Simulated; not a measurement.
```sh
dft run in.yaml --threads 2 --pin off --events-out ev --progress --plain --max-ram 4352MiB
```

```yaml
crystal:
  periodic: [false, false, false]
  atoms:
    - {symbol: C, position_ang: [-0.551480, 0.278803, 0.003112]}
    - {symbol: Al, position_ang: [1.158323, 0.009643, 0.490256]}
    - {symbol: F, position_ang: [2.121353, -0.895659, 1.550815]}
    - {symbol: Cl, position_ang: [-1.438270, -2.254167, -1.492158]}
    - {symbol: H, position_ang: [-1.985805, -3.268134, -2.092679]}
    - {symbol: H, position_ang: [-0.891796, 0.984753, -0.765598]}
basis:
  gaussian: {orbitals: "def2-TZVPPD.json"}
total_charge: -1
hamiltonian: {xc: {name: B3LYP}, dispersion: d4}
```

Work out the structure from the coordinates.

Formula CH2AlClF(-). Judged by distances it falls into 2 fragments: CHAlF, HCl. This geometry has C1 symmetry. Coordination: 1 C bent; 1 Al bent.

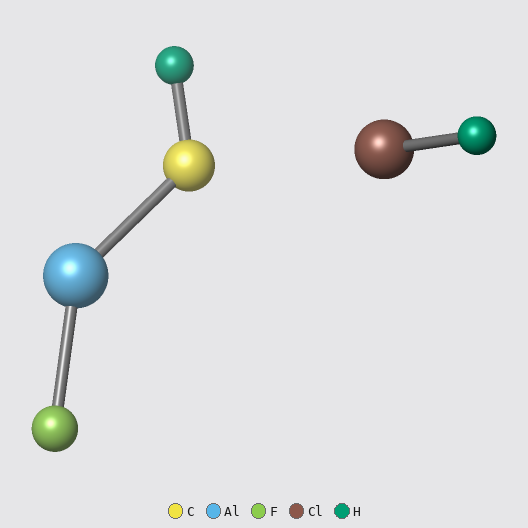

A run of the B3LYP-D4/def2-TZVPPD calculation behind this (6 atoms in its input) took 4.2 s of wall time on 2 threads of Arm Neoverse V2. The host was shared, so the time is rough. The program was a development build.
